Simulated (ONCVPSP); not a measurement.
## Pseudopotential generation, with input and output: I

Iodine (I, Z = 53), core [Kr], reference valence 4d10 5s1.75 5p5.25, valence charge 17. Computed at this level: ONCV potential, PBE, scalar-relativistic, made with ONCVPSP 4.0.1.

Input file:
```
# ATOM AND REFERENCE CONFIGURATION
# atsym  z   nc   nv     iexc    psfile
  I 53.00    8    3        4      upf
#
#   n    l    f
    1    0    2.00
    2    0    2.00
    2    1    6.00
    3    0    2.00
    3    1    6.00
    3    2   10.00
    4    0    2.00
    4    1    6.00
    4    2   10.00
    5    0    1.75
    5    1    5.25
#
# PSEUDOPOTENTIAL AND OPTIMIZATION
# lmax
    2
#
#   l,   rc,      ep,       ncon, nbas, qcut
    0    1.75    0.00    4    9    3.70
    1    2.25    0.00    3    6    3.60
    2    1.35    0.00    4    8   12.60
#
# LOCAL POTENTIAL
# lloc, lpopt,  rc(5),   dvloc0
    4    5    1.00    4.00
#
# VANDERBILT-KLEINMAN-BYLANDER PROJECTORs
# l, nproj, debl
    0    1    3.50
    1    1    3.50
    2    2    1.00
#
# MODEL CORE CHARGE
# icmod, fcfact, rcfact
    3    5.25    1.80
#
# LOG DERIVATIVE ANALYSIS
# epsh1, epsh2, depsh
   -3.00    5.00    0.02
#
# OUTPUT GRID
# rlmax, drl
    6.00    0.01
#
# TEST CONFIGURATIONS
# ncnf
    4
# nvcnf
#   n    l    f
    3
    4    2   10.00
    5    0    2.00
    5    1    5.00
#
    3
    4    2   10.00
    5    0    2.00
    5    1    4.00
#
    3
    4    2   10.00
    5    0    2.00
    5    1    3.00
#
    3
    4    2   10.00
    5    0    2.00
    5    1    4.50
#
```

Launched with:
```bash
oncvpsp.x < I.dat > I.out
```

Output (extracts):
```
ONCVPSP  (Optimized Norm-Conservinng Vanderbilt PSeudopotential)
scalar-relativistic version 4.0.1

#   n    l    f        energy (Ha)
    1    0    2.00    -1.2121922E+03
    2    0    2.00    -1.8729747E+02
    2    1    6.00    -1.6810263E+02
    3    0    2.00    -3.7812924E+01
    3    1    6.00    -3.1593534E+01
    3    2   10.00    -2.2281877E+01
    4    0    2.00    -6.6495353E+00
    4    1    6.00    -4.7007735E+00
    4    2   10.00    -1.8598995E+00
    5    0    1.75    -6.4645560E-01
    5    1    5.25    -2.6539974E-01

Reference configufation results
  iterations    25
  all-electron total energy (Ha)   -7.11630183D+03

Begin loop to  construct optimized pseudo wave functions
and semi-local pseudopoentials for all angular momenta

Calculating optimized projector #   1

 for l=   0

    Fraction of norm inside rc  0.408624
    Optimizing pswf for qcut=   3.71 a_B^-1,  ecut=   6.87 Ha
    Residual kinetic energy error=  4.02D-03 Ha

    Energy error per electron        Cutoff
         Ha          eV             Ha
         0.01000     0.27211        5.85
         0.00100     0.02721       14.42
         0.00010     0.00272       66.96
         0.00001     0.00027       79.42

Calculating optimized projector #   1

 for l=   1

    Fraction of norm inside rc  0.465508
    Optimizing pswf for qcut=   3.61 a_B^-1,  ecut=   6.51 Ha
    Residual kinetic energy error=  6.15D-04 Ha

    Energy error per electron        Cutoff
         Ha          eV             Ha
         0.01000     0.27211        2.08
         0.00100     0.02721        5.81
         0.00010     0.00272       19.74
         0.00001     0.00027       34.86

WARNING wellstate: negative energy specified for n= 5 l=  2
WARNING scattering state with energy  0.25000000
WARNING will be used for the first projector

   Wellstate for l =  2  n =  5
     eigenvalue =   0.2500
     asymptotic potential =   0.7500
     half-point radius =  5.0599

Calculating optimized projector #   1

 for l=   2

    Fraction of norm inside rc  0.881356
    Optimizing pswf for qcut=  12.59 a_B^-1,  ecut=  79.24 Ha
    Residual kinetic energy error=  7.43D-08 Ha

    Energy error per electron        Cutoff
         Ha          eV             Ha
         0.01000     0.27211       42.84
         0.00100     0.02721       52.82
         0.00010     0.00272       61.15
         0.00001     0.00027       67.79

Calculating optimized projector #   2

 for l=   2

    Fraction of norm inside rc  0.033355
    Optimizing pswf for qcut=  12.59 a_B^-1,  ecut=  79.24 Ha
    Residual kinetic energy error=  1.71D-08 Ha

    Energy error per electron        Cutoff
         Ha          eV             Ha
         0.01000     0.27211       31.54
         0.00100     0.02721       43.68
         0.00010     0.00272       54.15
         0.00001     0.00027       62.74

Construct Vanderbilt / Kleinmman-Bylander projectors

B matrix Hermiticity error, ll=   2
   1   2    2.5183E-04

  Orthonormal projector coefficients -2.1606E+00 -4.3294E-01

Model core correction analysis
  based on d2Exc/dn_idn_j

d2excae - all-electron derivatives

   -2.610561D-02   -6.396533D-03   -3.207756D-03
   -6.396319D-03   -2.423230D-02   -1.954651D-02
   -3.207696D-03   -1.954645D-02   -2.013108D-02

d2excps - pseudofunction derivatives with no core correction

   -4.146656D-02   -7.746531D-03   -4.114151D-03
   -7.746262D-03   -2.532189D-02   -1.979294D-02
   -4.114158D-03   -1.979303D-02   -1.992829D-02

rms 2nd derivative error    5.191840E-03

rmatch, rhocmatch    0.7717   23.0830

Teter function model core charge with specified parameters

d2excps - pseudofunction derivatives with core correction

   -1.957352D-02   -5.177581D-03   -2.844510D-03
   -5.177475D-03   -2.209463D-02   -1.830324D-02
   -2.844474D-03   -1.830289D-02   -1.925498D-02

rms 2nd derivative error    2.457025E-03

Pseudoatom total energy -111.372598

Diagnostic tests using Vanderbilt-Kleinman-Bylander pseudopotentials
  1 or more projectors used as specified by nproj input data

   l    rcore       rmatch      e in        delta e   norm test  slope test

   0   1.7514552   1.8046332  -0.6464556  -0.0000044   0.9999998   1.0000353

   1   2.2517192   2.3200862  -0.2653997   0.0000294   1.0000180   1.0003076

   2   1.3542095   1.3953263  -1.8598995  -0.0000615   1.0002343   1.0002399
   2   1.3542095   1.3953263   0.2500000  -0.0000680   1.0004357   1.0004357

 Testing for bound ghosts
   n   l    E NL Schr. Eq   E Basis Diag.   E Cutoff

       0                       -8.545729     85.02  WARNING - GHOST(-)
   1   0       -0.646460       -0.644689     85.02

       1                       -1.789226     19.32  WARNING - GHOST(-)
   2   1       -0.265370       -0.263643     19.32

   3   2       -1.859961       -1.859926    188.59

 Testing for highly-localized positive-energy ghosts
       l    <radius>/rc     E Basis Diag.   E Cutoff

Test configuration 0

   n   l     f        eae           eps        diff
   1   0  2.0000-1212.19215757
   2   0  2.0000 -187.29746775
   2   1  6.0000 -168.10262789
   3   0  2.0000  -37.81292361
   3   1  6.0000  -31.59353395
   3   2 10.0000  -22.28187738
   4   0  2.0000   -6.64953531
   4   1  6.0000   -4.70077351
   4   2 10.0000   -1.85989947   -1.85996095   -6.15D-05
   5   0  1.7500   -0.64645560   -0.64646000   -4.40D-06
   5   1  5.2500   -0.26539974   -0.26537031    2.94D-05

    Total energies and differences
      AE_ref= -7.11630183D+03  AE_tst= -7.11630183D+03  dif=  0.00D+00
      PS_ref= -1.11372598D+02  PS_tst= -1.11372598D+02  dif=  8.53D-14
      PSP excitation error= -8.53D-14

Test configuration 1

   n   l     f        eae           eps        diff
   1   0  2.0000-1212.17912322
   2   0  2.0000 -187.28460533
   2   1  6.0000 -168.08982013
   3   0  2.0000  -37.79988861
   3   1  6.0000  -31.58050856
   3   2 10.0000  -22.26885795
   4   0  2.0000   -6.63673599
   4   1  6.0000   -4.68808496
   4   2 10.0000   -1.84770970   -1.84806301   -3.53D-04
   5   0  2.0000   -0.63971309   -0.63973649   -2.34D-05
   5   1  5.0000   -0.26040395   -0.26037510    2.89D-05

    Total energies and differences
      AE_ref= -7.11630183D+03  AE_tst= -7.11639687D+03  dif= -9.50D-02
      PS_ref= -1.11372598D+02  PS_tst= -1.11467655D+02  dif= -9.51D-02
      PSP excitation error=  1.77D-05

Test configuration 2

   n   l     f        eae           eps        diff
   1   0  2.0000-1212.53510118
   2   0  2.0000 -187.63889398
   2   1  6.0000 -168.44431142
   3   0  2.0000  -38.15327342
   3   1  6.0000  -31.93391085
   3   2 10.0000  -22.62227744
   4   0  2.0000   -6.98832530
   4   1  6.0000   -5.03946913
   4   2 10.0000   -2.19812760   -2.19795118    1.76D-04
   5   0  2.0000   -0.96468162   -0.96483928   -1.58D-04
   5   1  4.0000   -0.56407253   -0.56417456   -1.02D-04

    Total energies and differences
      AE_ref= -7.11630183D+03  AE_tst= -7.11598780D+03  dif=  3.14D-01
      PS_ref= -1.11372598D+02  PS_tst= -1.11058455D+02  dif=  3.14D-01
      PSP excitation error= -1.14D-04

Test configuration 3

   n   l     f        eae           eps        diff
   1   0  2.0000-1212.94163381
   2   0  2.0000 -188.04228087
   2   1  6.0000 -168.84806038
   3   0  2.0000  -38.55495309
   3   1  6.0000  -32.33562081
   3   2 10.0000  -23.02402976
   4   0  2.0000   -7.38650069
   4   1  6.0000   -5.43720523
   4   2 10.0000   -2.59398567   -2.59247686    1.51D-03
   5   0  2.0000   -1.32312434   -1.32380333   -6.79D-04
   5   1  3.0000   -0.89966770   -0.90026539   -5.98D-04

    Total energies and differences
      AE_ref= -7.11630183D+03  AE_tst= -7.11525846D+03  dif=  1.04D+00
      PS_ref= -1.11372598D+02  PS_tst= -1.10328604D+02  dif=  1.04D+00
      PSP excitation error= -6.20D-04

Test configuration 4

   n   l     f        eae           eps        diff
   1   0  2.0000-1212.35014114
   2   0  2.0000 -187.45494814
   2   1  6.0000 -168.26024555
   3   0  2.0000  -37.96987195
   3   1  6.0000  -31.75049913
   3   2 10.0000  -22.43885442
   4   0  2.0000   -6.80601731
   4   1  6.0000   -4.85728990
   4   2 10.0000   -2.01653683   -2.01671633   -1.80D-04
   5   0  2.0000   -0.79735827   -0.79741991   -6.16D-05
   5   1  4.5000   -0.40765832   -0.40766787   -9.54D-06

    Total energies and differences
      AE_ref= -7.11630183D+03  AE_tst= -7.11623032D+03  dif=  7.15D-02
      PS_ref= -1.11372598D+02  PS_tst= -1.11301060D+02  dif=  7.15D-02
      PSP excitation error= -2.22D-05
```

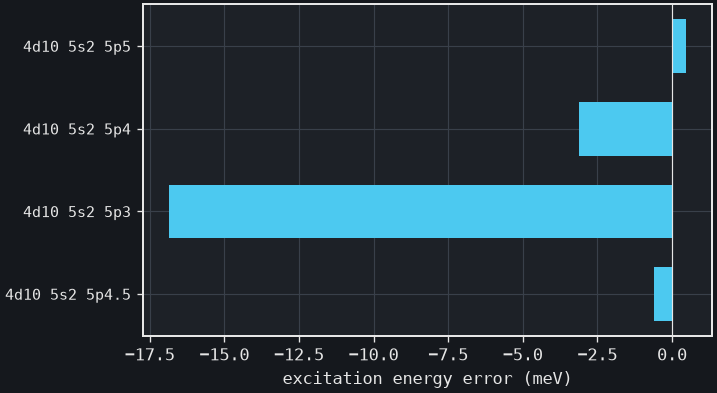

Figure 1. Errors, all-electron minus pseudo, of the energies of valence configurations relative to the unpolarised reference 4d10 5s1.75 5p5.25.

- Worst configuration: 4d10 5s2 5p3 (charge +2): the error is -17 meV on an all-electron energy of +28.39 eV relative to the reference, or 0.059 %.
- Configurations within 10 meV and within 50 meV: 3 and 4 of 4. The potential isn't sound: its ghost test gives GHOST(-) flagged for s at -232.5 eV, p at -48.7 eV; no localised positive-energy state flagged.

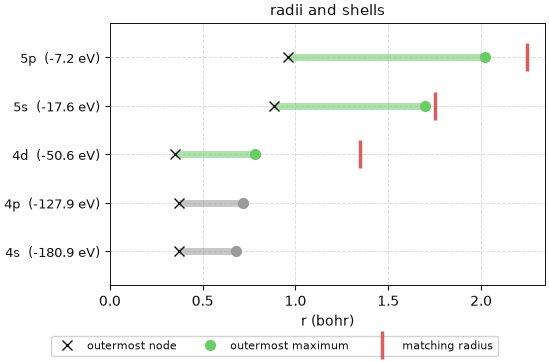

Figure 2. Outer shells of the all-electron reference atom: each bar runs from the outermost node (or the nucleus) to the outermost maximum of u(r); the tick is the radius chosen for the pseudo-wave. Shells without a tick have no pseudo-wave of their own. Levels, nodes and maxima are from ld1.x, scalar-relativistic.

- Radii against the shells: 4d: 1.35 bohr, outside the maximum; 5s: 1.75 bohr, outside the maximum; 5p: 2.25 bohr, outside the maximum.

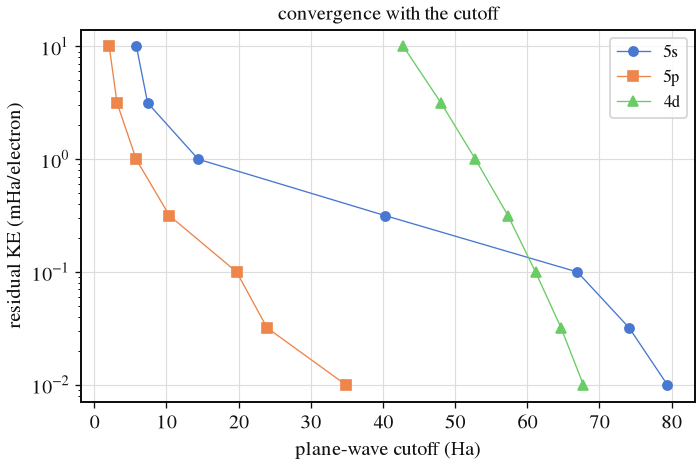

Figure 3. Residual kinetic energy of the pseudo-waves (the first of each channel, and further valence shells) beyond the plane-wave cutoff, as the generator prints it.

- Cutoffs for the occupied states: 53 Ha for 1 mHa and 67 Ha for 0.1 mHa per electron. The first is set by 4d.
- Hardest wave at 1 mHa per electron: 4d, with rc = 1.35 bohr and qcut = 12.6 1/bohr. The optimisation minimises, but can't always remove, the kinetic energy above qcut²/2 = 79.4 Ha, and a larger rc would as a rule soften the wave at some cost in transferability.
- Cutoffs for 1 mHa per electron: 4d: 53 Ha; 5s: 14 Ha; 5p: 5.8 Ha.

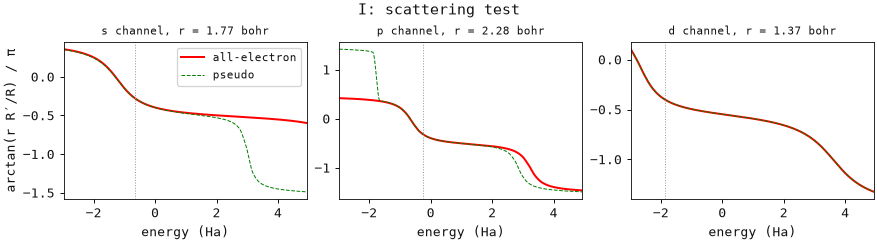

Figure 4. Unwrapped phase arctan(r R′/R) in units of π against energy, all-electron (solid) and pseudo (dashed); the pseudo phase is matched to the all-electron one at the reference energy. Here R(r) is the radial function. A near-vertical step is a level narrower than the spacing of the points behind the curves. The dotted line marks the reference energy of the channel. Not drawn: f: not judged.

- Ghost states: Going away from the reference energies, the phases part by more than π/2 in: s at about 3.0 Ha (above its reference energy, pseudo phase lower); p at about -1.8 Ha (below its reference energy, pseudo phase higher, at the flagged ghost). Such a step is either a state that only one of the two atoms has or an ordinary level shifted in energy. The separate test gives: GHOST(-) flagged for s at -232.5 eV, p at -48.7 eV; no localised positive-energy state flagged. The other bound ghosts lie below the range of the plot.
- Range over which the phases agree within 0.05 rad: s: up to about 1.5 Ha; p: between about -1.7 and 2.0 Ha; d: over the whole range drawn.

Results in brief:

- outcome: generated, with a ghost state
- cutoffs needed: 53 Ha and 67 Ha (the cutoffs at which the residual kinetic energy of the hardest occupied pseudo-wave falls to 1 and 0.1 mHa per electron)
- ghost test: GHOST(-) flagged for s at -232.5 eV, p at -48.7 eV; no localised positive-energy state flagged
- largest excitation error: -17 meV (all-electron minus pseudo) for 4d10 5s2 5p3, out of 4 test configurations
- rms error of d²Exc/dni dnj: 5.19 mHa without and 2.46 mHa with the model core
- range over which the phases arctan(r R′/R) at the test radius agree within 0.05 rad (a looser test near the poles than one of phase shifts): s: up to about 1.5 Ha; p: between about -1.7 and 2.0 Ha; d: over the whole range computed; f: not judged, local potential alone
- hardware: 1 CPU thread, shared host
- wall time: 4.2 s

Notes:

The potential has a bound ghost state, so it can't be used as it stands. The scattering phases part by more than π/2 and stay apart in s from about 3.0 Ha: a level there is either far displaced or one that only the pseudo-atom has. Warnings of the program, in the generation or the tests: wellstate: negative energy specified for n= 5 l= 2.
